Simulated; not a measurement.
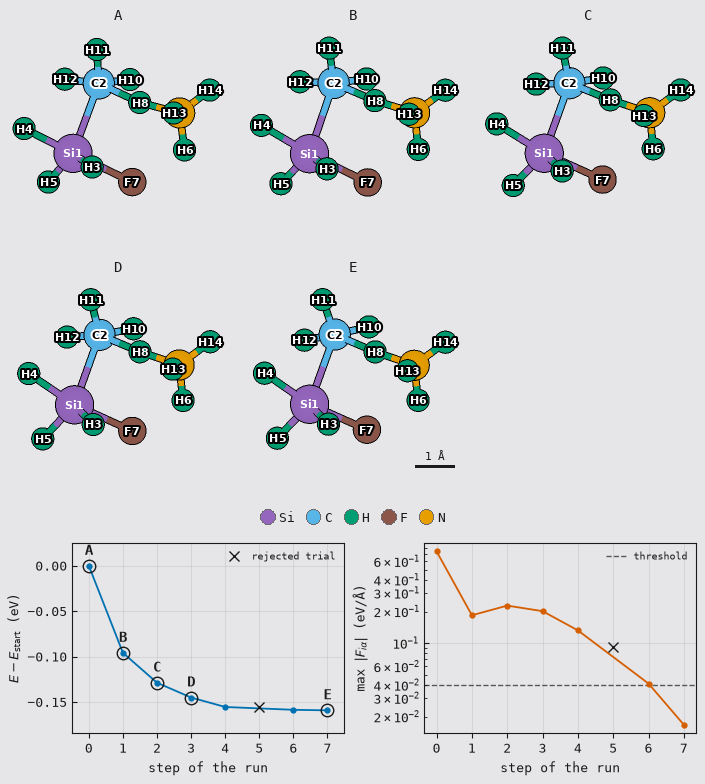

Frames of a constrained relaxation of CH10FNSi, marked on the history of the run. A ball-and-stick model, seen at a tilt.

The reaction that was planned forms Si1–F7, H6–N9, C2–H8 and breaks Si1–C2, H6–F7, H8–N9 (atoms numbered from 1 in input order).

The calculation used an electronic-structure code, RKS PBE0-D4/def2-SVP. Set-up: held fixed: the distance between atoms 1 (Si) and 7 (F), the distance between atoms 6 (H) and 9 (N), the distance between atoms 2 (C) and 8 (H), the distance between atoms 1 (Si) and 2 (C), the distance between atoms 6 (H) and 7 (F), the distance between atoms 8 (H) and 9 (N), counting from 1; force threshold 0.04 eV/Å; at most 150 steps.

Describe the path.

The energy falls by 0.159 eV in 6 accepted moves (7 points after the start). Largest force component left free by the constraints: 0.75 eV/Å at the start, 0.017 eV/Å at the end. The line search rejected the trial step at point 5 of the run, counted from 0. The largest move after the best rigid fit is that of an H atom, 0.30 Å. By element the largest moves are H 0.30 Å, F 0.22 Å, Si 0.05 Å, C 0.04 Å, N 0.03 Å. Among the contacts that change: H–Si 1.461 → 1.500 Å, H–Si 1.489 → 1.517 Å, C–H 1.088 → 1.108 Å, H–Si 1.522 → 1.540 Å. Among the angles between lasting bonds that change: H–Si–H 134.5° → 119.9°, C–Si–H 110.6° → 119.8°, H–Si–F 177.4° → 170.0°. From step 0 to 1: an H atom moves most (0.10 Å), energy −0.096 eV. From step 1 to 2: an H atom moves most (0.10 Å), energy −0.033 eV. From step 2 to 3: an H atom moves most (0.08 Å), energy −0.016 eV. From step 3 to 7: an H atom moves most (0.10 Å), energy −0.014 eV.

Run time: the PBE0-D4/def2-SVP run behind this (14 atoms in its input) took 11 s of wall time on 8 threads of Intel Xeon Platinum 8375C. Launch command: `dft run in.yaml --threads 8 --pin off --events-out ev --progress --plain --max-ram 19148MiB`. The host was shared, and the program was a development build.
